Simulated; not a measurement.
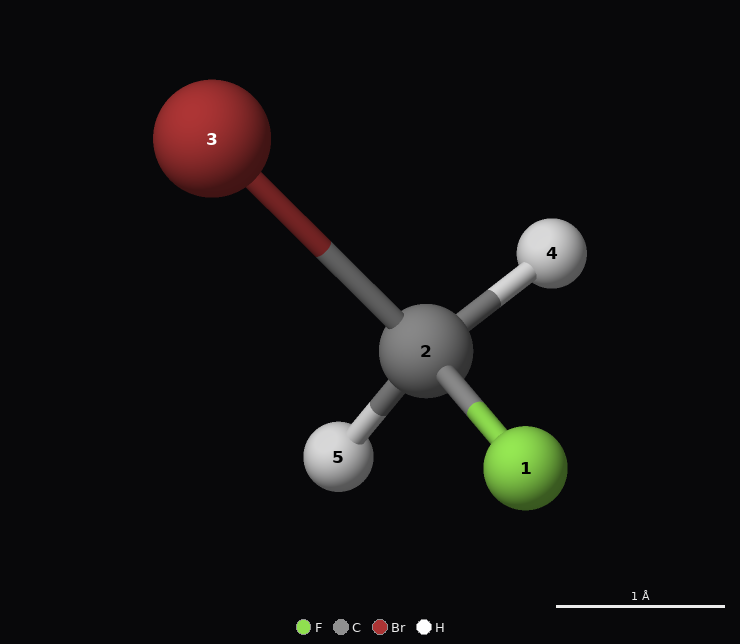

The picture comes from a calculation with the program.

Atoms carry their numbers in the input. Geometry: relaxed with PBE0-D4/def2-TZVP with one coordinate held away from its value at the minimum.

Give these bond angles: F1–C2–Br3, F1–C2–H4, F1–C2–H5, Br3–C2–H4, Br3–C2–H5, H4–C2–H5.

| angle | degrees |
| --- | --- |
| F1–C2–Br3 | 110.6 |
| F1–C2–H4 | 109.6 |
| F1–C2–H5 | 109.8 |
| Br3–C2–H4 | 106.6 |
| Br3–C2–H5 | 106.7 |
| H4–C2–H5 | 113.4 |

Cost: the run behind this (5 atoms in its input) took 7.5 s on 2 threads (processor not recorded). The program was a development build.
